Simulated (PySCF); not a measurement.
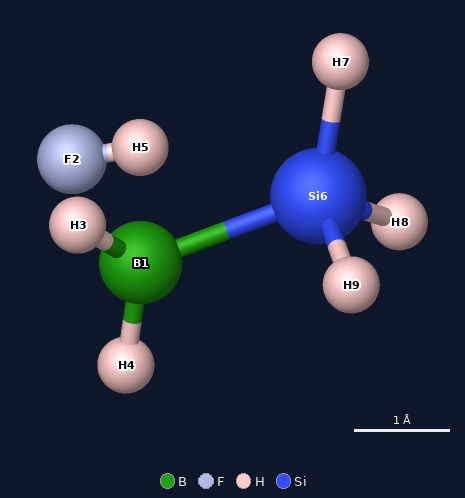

The structure as given in the input (ball-and-stick view, seen at a tilt; atoms are numbered from 1 in the order of the input). Bond lengths as drawn: B–H 1.20 Å, B–Si 2.00 Å, F–H 0.74 Å and H–Si 1.48 to 1.50 Å.

# Geometry relaxation of BSiH6F (part 1 of 2)

The run: geometry relaxation of BSiH6F. Method and program: RKS PBE0-D4/def2-TZVP, density fitting (PySCF 2.14.0).

The geometry is a transition state displaced along its imaginary mode. The reaction was set up to form B1–Si6 and F2–H5 and to break B1–F2 and H5–Si6 (atoms counted from 1 in the order of the input); sticks are drawn by distance alone.

The program's output:
```
relax step 1: E = -11359.759511 eV, largest force component 19.2180 eV/A
relax step 2: E = -11361.266919 eV, largest force component 7.5444 eV/A
relax step 3: E = -11361.678251 eV, largest force component 2.8373 eV/A
relax step 4: E = -11361.779975 eV, largest force component 0.5686 eV/A
relax step 5: E = -11361.788004 eV, largest force component 0.5204 eV/A
relax step 6: E = -11361.810505 eV, largest force component 0.3643 eV/A
relax step 7: E = -11361.819852 eV, largest force component 0.3154 eV/A
relax step 8: E = -11361.830707 eV, largest force component 0.1870 eV/A
relax step 9: E = -11361.834611 eV, largest force component 0.3765 eV/A
relax step 10: E = -11361.843055 eV, largest force component 0.2673 eV/A
relax step 11: E = -11361.849446 eV, largest force component 0.1288 eV/A
relax step 12: E = -11361.857519 eV, largest force component 0.5600 eV/A
relax step 13: E = -11361.863187 eV, largest force component 0.3709 eV/A
relax step 14: E = -11361.870109 eV, largest force component 0.1384 eV/A
relax step 15: E = -11361.879839 eV, largest force component 0.2880 eV/A
relax step 16: E = -11361.894200 eV, largest force component 0.3573 eV/A
relax step 17: E = -11361.904581 eV, largest force component 1.2740 eV/A
relax step 18: E = -11361.931249 eV, largest force component 0.1566 eV/A
relax step 19: E = -11361.939750 eV, largest force component 0.2959 eV/A
relax step 20: E = -11361.942022 eV, largest force component 0.2659 eV/A
relax step 21: E = -11361.939256 eV, largest force component 0.3604 eV/A
relax step 22: E = -11361.947726 eV, largest force component 0.2494 eV/A
relax step 23: E = -11361.953062 eV, largest force component 0.1879 eV/A
relax step 24: E = -11361.956228 eV, largest force component 0.1411 eV/A
relax step 25: E = -11361.960937 eV, largest force component 0.1374 eV/A
relax step 26: E = -11361.966683 eV, largest force component 0.1661 eV/A
relax step 27: E = -11361.976967 eV, largest force component 0.2870 eV/A
relax step 28: E = -11361.985566 eV, largest force component 0.2470 eV/A
relax step 29: E = -11361.988459 eV, largest force component 0.2475 eV/A
relax step 30: E = -11361.992365 eV, largest force component 0.1113 eV/A
relax step 31: E = -11361.992260 eV, largest force component 0.1602 eV/A
relax step 32: E = -11361.994187 eV, largest force component 0.0455 eV/A
relax step 33: E = -11361.994558 eV, largest force component 0.0768 eV/A
relax step 34: E = -11361.995094 eV, largest force component 0.0529 eV/A
relax step 35: E = -11361.995218 eV, largest force component 0.0524 eV/A
relax step 36: E = -11361.995398 eV, largest force component 0.0124 eV/A
relax step 37: E = -11361.995444 eV, largest force component 0.0152 eV/A
relax step 38: E = -11361.995465 eV, largest force component 0.0116 eV/A
relax step 39: E = -11361.995482 eV, largest force component 0.0062 eV/A
```

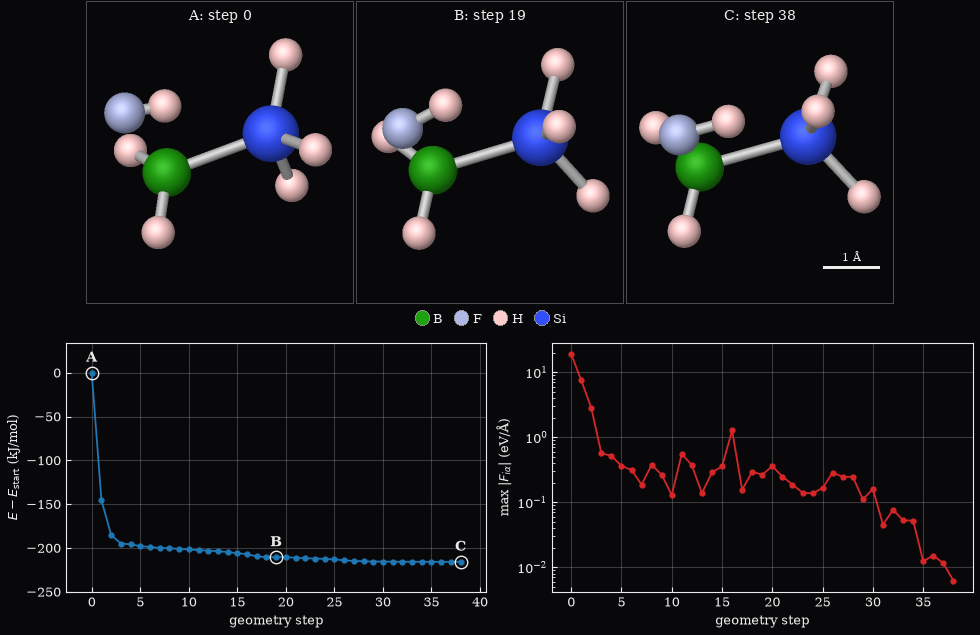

Frames of the relaxation (ball-and-stick view, seen at a tilt) above the curves, on which the letters mark them (the first geometry is step 0 here and step 1 in the log).

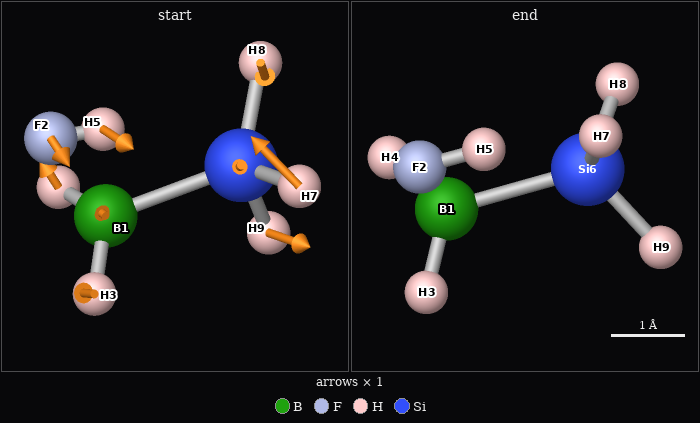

Before (left) and after (right) the relaxation, at one scale (ball-and-stick view, seen at a tilt). The orange arrows give the displacements, at true length. After 38 geometry steps the energy has fallen by 215.7 kJ/mol. Largest force component: 19 eV/Å at the start, 0.0062 eV/Å at the end. H7 moves most after the best rigid fit: 0.97 Å. Largest moves by element: H 0.97 Å, F 0.53 Å, B 0.27 Å, Si 0.24 Å. Distances before and after: F2–H5 0.739 → 0.943 Å, Si6–H7 1.498 → 1.525 Å, B1–Si6 1.998 → 2.024 Å, Si6–H8 1.498 → 1.488 Å. Among the angles that change: B1–Si6–H9 89.1° → 116.7°, B1–Si6–H7 118.1° → 103.4°, H7–Si6–H9 110.2° → 104.7°. (Atoms are counted from 1 in the order of the input.)

```
Total energy -11361.995482 eV, <S^2> 0.0000
```

Trajectory as extended XYZ (Å, eV, eV/Å), 39 frames, from step=1 to step=39:
```
9
Properties=species:S:1:pos:R:3:forces:R:3 step=1 energy=-11359.75951
B     0.0339   -0.1211   -0.9842    0.3705   0.3320  -0.5604
F    -1.5036   -1.1753   -0.6252   -9.4640  -9.6819 -18.8548
H     0.7521   -0.9798   -1.4089   -0.0652   0.1740  -0.1282
H    -0.4723    0.7188   -1.6811    0.2147  -0.2288   0.0095
H    -1.2042   -0.8682   -0.0231    8.3281   8.9196  19.2180
Si    0.4345    0.4488    0.8886    0.1963   0.1755   0.3278
H     0.8777   -0.5982    1.8646   -0.0328   0.1202  -0.1196
H    -0.5201    1.3700    1.5841    0.1071  -0.0870  -0.0981
H     1.6019    1.2049    0.3851    0.3454   0.2765   0.2059
9
Properties=species:S:1:pos:R:3:forces:R:3 step=2 energy=-11361.26692
B     0.1177   -0.0645   -1.0267   -0.1307  -0.0997   0.3097
F    -1.6261   -1.2620   -0.6147   -3.5321  -3.6807  -7.4986
H     0.7724   -0.9565   -1.4551    0.0935  -0.0169  -0.1792
H    -0.4357    0.7214   -1.7192    0.0175   0.0858  -0.2033
H    -1.3031   -0.9260    0.0651    3.1248   3.3965   7.5444
Si    0.4603    0.4656    0.8847    0.2369   0.1658  -0.0943
H     0.8758   -0.5911    1.8491    0.0117   0.0048  -0.0525
H    -0.5138    1.3625    1.5680    0.0175  -0.0036  -0.0584
H     1.6526    1.2504    0.4489    0.1609   0.1481   0.2324
9
Properties=species:S:1:pos:R:3:forces:R:3 step=3 energy=-11361.67825
B     0.0915   -0.0840   -1.0116    0.1480   0.0971  -0.3978
F    -1.6545   -1.2897   -0.6602   -1.0194  -1.1414  -2.6722
H     0.7611   -0.9558   -1.4844   -0.0898   0.0386   0.0325
H    -0.4386    0.7056   -1.7407    0.0230  -0.1156   0.0826
H    -1.3227   -0.9379    0.0811    0.8234   1.0243   2.8373
Si    0.4956    0.4893    0.8768    0.1407   0.1079   0.0798
H     0.8753   -0.5976    1.8274   -0.0212   0.0534  -0.0329
H    -0.5190    1.3600    1.5412    0.0445  -0.0433  -0.0252
H     1.7112    1.3101    0.5706   -0.0492  -0.0209   0.0959
9
Properties=species:S:1:pos:R:3:forces:R:3 step=4 energy=-11361.77997
B     0.1472   -0.0536   -1.0777    0.0288  -0.0011   0.0469
F    -1.6621   -1.2827   -0.5993   -0.0329  -0.1001  -0.5147
H     0.7688   -0.9563   -1.5505   -0.0204   0.0126   0.0121
H    -0.4235    0.7042   -1.8003   -0.0094  -0.0052   0.0052
H    -1.3394   -0.9312    0.1879   -0.0821   0.0267   0.5686
Si    0.5163    0.4969    0.8455    0.3122   0.2337   0.0085
H     0.8100   -0.6358    1.7824    0.0139   0.0820  -0.1166
H    -0.5715    1.2982    1.4962    0.1054  -0.0387  -0.1039
H     1.7538    1.3606    0.7161   -0.3156  -0.2098   0.0940
9
Properties=species:S:1:pos:R:3:forces:R:3 step=5 energy=-11361.78800
B     0.1051   -0.0830   -1.0776    0.0188  -0.0068  -0.0326
F    -1.7498   -1.3236   -0.4535    0.3837   0.3367   0.3987
H     0.6738   -1.0211   -1.5554   -0.0386   0.0566   0.0558
H    -0.5183    0.6367   -1.8013    0.0251  -0.0333   0.0617
H    -1.3924   -0.9488    0.3277   -0.4073  -0.3425  -0.3216
Si    0.5951    0.5457    0.7972   -0.3766  -0.3310  -0.3325
H     0.9385   -0.5512    1.7311    0.0233  -0.1354   0.1299
H    -0.4387    1.3844    1.4437   -0.1488   0.0967   0.1036
H     1.7847    1.3622    0.5889    0.5204   0.3591  -0.0630
9
Properties=species:S:1:pos:R:3:forces:R:3 step=6 energy=-11361.81050
B     0.1209   -0.0764   -1.0966    0.0158   0.0195  -0.1318
F    -1.7349   -1.3119   -0.4173    0.3338   0.2806   0.2582
H     0.6831   -1.0183   -1.5713   -0.0355   0.0253   0.0387
H    -0.5105    0.6362   -1.8209    0.0211  -0.0481   0.0636
H    -1.3864   -0.9413    0.3659   -0.3643  -0.2928  -0.1866
Si    0.5945    0.5447    0.7732   -0.0126  -0.0199  -0.0503
H     0.9002   -0.5802    1.7054   -0.0010   0.0061   0.0072
H    -0.4806    1.3576    1.4137    0.0038   0.0018   0.0091
H     1.8110    1.3916    0.6490    0.0388   0.0276  -0.0081
9
Properties=species:S:1:pos:R:3:forces:R:3 step=7 energy=-11361.81985
B     0.1236   -0.0790   -1.1260    0.0434  -0.0251  -0.1243
F    -1.7500   -1.2995   -0.3143    0.2976   0.2393   0.1485
H     0.6535   -1.0442   -1.5948   -0.0450   0.0538   0.0533
H    -0.5317    0.6147   -1.8454    0.0049  -0.0283   0.0455
H    -1.3985   -0.9288    0.4639   -0.3154  -0.2431  -0.0860
Si    0.6222    0.5568    0.7296    0.0605   0.0275   0.0631
H     0.8970   -0.5824    1.6636    0.0081   0.0648  -0.0526
H    -0.4693    1.3555    1.3709    0.0522  -0.0097  -0.0315
H     1.8490    1.4106    0.6541   -0.1064  -0.0789  -0.0159
9
Properties=species:S:1:pos:R:3:forces:R:3 step=8 energy=-11361.83071
B     0.1243   -0.0844   -1.1636   -0.0831   0.0881  -0.0487
F    -1.7666   -1.3151   -0.1592    0.1870   0.1243  -0.0836
H     0.6224   -1.0665   -1.6149    0.0291  -0.0652  -0.0310
H    -0.5837    0.5747   -1.8680    0.0473  -0.0416   0.0496
H    -1.4158   -0.9404    0.6105   -0.1823  -0.1159   0.1316
Si    0.6546    0.5796    0.6683    0.0331   0.1162   0.0849
H     0.9308   -0.5523    1.6058    0.0205   0.0077  -0.0200
H    -0.4484    1.3669    1.3104    0.0800  -0.0198  -0.0475
H     1.8768    1.4441    0.6132   -0.1317  -0.0937  -0.0352
9
Properties=species:S:1:pos:R:3:forces:R:3 step=9 energy=-11361.83461
B     0.1237   -0.0863   -1.1938    0.1899  -0.3765   0.1451
F    -1.8275   -1.2678   -0.0380    0.0727   0.0244  -0.2814
H     0.5617   -1.1188   -1.6252   -0.0498   0.1868   0.0478
H    -0.5758    0.5692   -1.8811   -0.1883   0.1778  -0.2292
H    -1.4742   -0.9072    0.7317   -0.0516  -0.0067   0.3140
Si    0.6899    0.5810    0.6223    0.1118  -0.1415   0.0844
H     0.9255   -0.5689    1.5608    0.0050   0.1119  -0.0706
H    -0.3674    1.4102    1.2635   -0.0640   0.0655   0.0226
H     1.9369    1.3971    0.5629   -0.0257  -0.0416  -0.0326
9
Properties=species:S:1:pos:R:3:forces:R:3 step=10 energy=-11361.84305
B     0.1079   -0.0785   -1.2072   -0.1401   0.1050   0.1115
F    -1.7891   -1.3337    0.0339    0.0748   0.0380  -0.2468
H     0.5731   -1.0795   -1.6424    0.0768  -0.1277  -0.0923
H    -0.6479    0.5492   -1.8863    0.0319  -0.0093  -0.0063
H    -1.4483   -0.9684    0.8074   -0.0426  -0.0222   0.2673
Si    0.6891    0.6048    0.6002   -0.0605  -0.1471  -0.0172
H     0.9436   -0.5352    1.5389   -0.0019   0.0488  -0.0244
H    -0.3650    1.4367    1.2430   -0.0443   0.0597   0.0385
H     1.9283    1.4143    0.5168    0.1058   0.0550  -0.0300
9
Properties=species:S:1:pos:R:3:forces:R:3 step=11 energy=-11361.84945
B     0.1068   -0.0858   -1.2114   -0.1164   0.0828   0.0801
F    -1.7698   -1.3496    0.0604    0.1288   0.1133  -0.0918
H     0.5815   -1.0870   -1.6396    0.0611  -0.1099  -0.0698
H    -0.6472    0.5327   -1.9021    0.0287  -0.0191   0.0133
H    -1.4468   -0.9847    0.8455   -0.0948  -0.0993   0.1013
Si    0.6788    0.6162    0.5902   -0.0739   0.0159  -0.0534
H     0.9131   -0.5025    1.5491   -0.0188  -0.0550   0.0451
H    -0.3701    1.4817    1.2076    0.0331   0.0158   0.0106
H     1.9431    1.3916    0.5075    0.0520   0.0557  -0.0355
9
Properties=species:S:1:pos:R:3:forces:R:3 step=12 energy=-11361.85752
B     0.0834   -0.0702   -1.2221   -0.0984   0.1461   0.0254
F    -1.6797   -1.4017    0.0910    0.2375   0.3635   0.5210
H     0.6101   -1.0461   -1.6490    0.0281  -0.1317  -0.0493
H    -0.6650    0.5379   -1.9321    0.0157  -0.0872   0.0655
H    -1.4171   -1.0623    0.9242   -0.2076  -0.3693  -0.5600
Si    0.6343    0.6374    0.5768    0.2465   0.3078   0.0941
H     0.7211   -0.4828    1.5760   -0.0654   0.0782  -0.0445
H    -0.3196    1.6552    1.1480    0.2150  -0.1793  -0.0877
H     2.0168    1.2502    0.4985   -0.3717  -0.1280   0.0354
9
Properties=species:S:1:pos:R:3:forces:R:3 step=13 energy=-11361.86319
B     0.0677   -0.0895   -1.2195   -0.0066   0.0583  -0.0335
F    -1.6846   -1.3817    0.1172    0.2024   0.2735   0.3320
H     0.5859   -1.0662   -1.6762   -0.0528   0.0139   0.0576
H    -0.6933    0.5245   -1.9104    0.0002  -0.0840   0.0637
H    -1.4183   -1.0484    0.9470   -0.1769  -0.2765  -0.3709
Si    0.6589    0.6288    0.5672   -0.1480   0.2456  -0.1078
H     0.8188   -0.4727    1.5501    0.0488  -0.1611   0.1359
H    -0.3104    1.5842    1.1927    0.0388  -0.0611  -0.0832
H     1.9584    1.3390    0.4425    0.0939  -0.0086   0.0060
9
Properties=species:S:1:pos:R:3:forces:R:3 step=14 energy=-11361.87011
B     0.0537   -0.0910   -1.2207   -0.0642   0.0461  -0.0648
F    -1.6740   -1.4077    0.1565    0.0522   0.1067  -0.1177
H     0.5645   -1.0818   -1.6540   -0.0249   0.0226   0.0427
H    -0.7289    0.4914   -1.9219    0.0764  -0.0957   0.1384
H    -1.4000   -1.0627    0.9687   -0.0127  -0.0979   0.0840
Si    0.6647    0.6610    0.5496   -0.0333  -0.0186  -0.0509
H     0.7988   -0.4381    1.5588   -0.0047  -0.0078  -0.0110
H    -0.2954    1.6334    1.1463    0.0306   0.0434  -0.0240
H     1.9989    1.3146    0.4266   -0.0195   0.0013   0.0032
9
Properties=species:S:1:pos:R:3:forces:R:3 step=15 energy=-11361.87984
B     0.0338   -0.0820   -1.1994    0.0124  -0.0032   0.1466
F    -1.5989   -1.4560    0.0883   -0.0032   0.0913  -0.1707
H     0.5898   -1.0499   -1.6134    0.0035  -0.0761  -0.0528
H    -0.7417    0.4880   -1.9002   -0.0846  -0.0246  -0.0403
H    -1.3590   -1.1243    0.9163    0.0316  -0.0907   0.1224
Si    0.6229    0.6810    0.5649    0.2880   0.0558   0.0456
H     0.6959   -0.4060    1.6094   -0.0556   0.1144  -0.1130
H    -0.2803    1.7331    1.1177    0.0788  -0.0054  -0.0130
H     2.0167    1.2378    0.4247   -0.2710  -0.0613   0.0750
9
Properties=species:S:1:pos:R:3:forces:R:3 step=16 energy=-11361.89420
B    -0.0105   -0.0887   -1.1768   -0.0128  -0.0305   0.0235
F    -1.4954   -1.5173    0.0607    0.0394   0.2175   0.1556
H     0.5885   -1.0349   -1.5960   -0.0457   0.0245  -0.0038
H    -0.8202    0.4434   -1.8779   -0.0114  -0.0941   0.0509
H    -1.2964   -1.2029    0.9139   -0.0094  -0.1954  -0.2247
Si    0.6021    0.7200    0.5598    0.3333   0.1319   0.0934
H     0.6238   -0.3547    1.6289   -0.0464   0.2002  -0.1468
H    -0.2397    1.8428    1.0872    0.1103  -0.1370  -0.0467
H     2.0238    1.2167    0.4060   -0.3573  -0.1173   0.0984
9
Properties=species:S:1:pos:R:3:forces:R:3 step=17 energy=-11361.90458
B    -0.0993   -0.1234   -1.0982    0.1767  -0.3530  -0.0220
F    -1.3080   -1.5374   -0.1195    0.0775   0.4833   1.2740
H     0.5674   -1.0158   -1.5600   -0.0872   0.2918   0.0041
H    -0.9595    0.3635   -1.7609   -0.0650  -0.0172  -0.0613
H    -1.1865   -1.2886    0.7932   -0.1014  -0.4355  -1.2314
Si    0.5848    0.7549    0.5805    0.0194   0.0289  -0.1207
H     0.6055   -0.3019    1.6510   -0.0365   0.0573   0.0680
H    -0.1956    1.9041    1.0961   -0.1873   0.0282   0.0953
H     1.9640    1.2702    0.4194    0.2038  -0.0839  -0.0061
9
Properties=species:S:1:pos:R:3:forces:R:3 step=18 energy=-11361.93125
B    -0.1211   -0.1593   -1.1061    0.1566  -0.0123   0.0939
F    -1.3507   -1.5201   -0.0245   -0.0539   0.1264  -0.1013
H     0.5188   -1.0603   -1.5713   -0.0091   0.1214   0.0398
H    -0.9889    0.3162   -1.7737   -0.0429  -0.0272   0.0533
H    -1.1850   -1.2473    0.8457    0.0763  -0.0676   0.1061
Si    0.6172    0.7722    0.5481   -0.0945  -0.0502  -0.0976
H     0.6132   -0.2574    1.6578   -0.0136   0.1410  -0.0588
H    -0.1554    1.9475    1.0588    0.0053  -0.1292  -0.0486
H     2.0244    1.2338    0.3666   -0.0243  -0.1025   0.0131
9
Properties=species:S:1:pos:R:3:forces:R:3 step=19 energy=-11361.93975
B    -0.1192   -0.1268   -1.1121   -0.1265  -0.0488  -0.1695
F    -1.3218   -1.5094   -0.0229   -0.0668   0.0688  -0.1046
H     0.5374   -0.9902   -1.6218   -0.0614   0.0751   0.0243
H    -1.0294    0.3497   -1.7366    0.1433  -0.1158   0.1108
H    -1.1635   -1.2621    0.8571    0.0999  -0.0543   0.0662
Si    0.6104    0.7555    0.5408    0.2959  -0.0405   0.0863
H     0.5769   -0.2748    1.6491   -0.0140   0.0780  -0.0773
H    -0.1668    1.9070    1.0597   -0.0388   0.1139   0.0155
H     2.0453    1.1773    0.3874   -0.2318  -0.0765   0.0483
```

Run time: the PBE0-D4/def2-TZVP run behind this (9 atoms in its input) took 4.1 min (wall time) on 4 threads of Arm Neoverse V1. The host was shared with other jobs, which can slow a run.
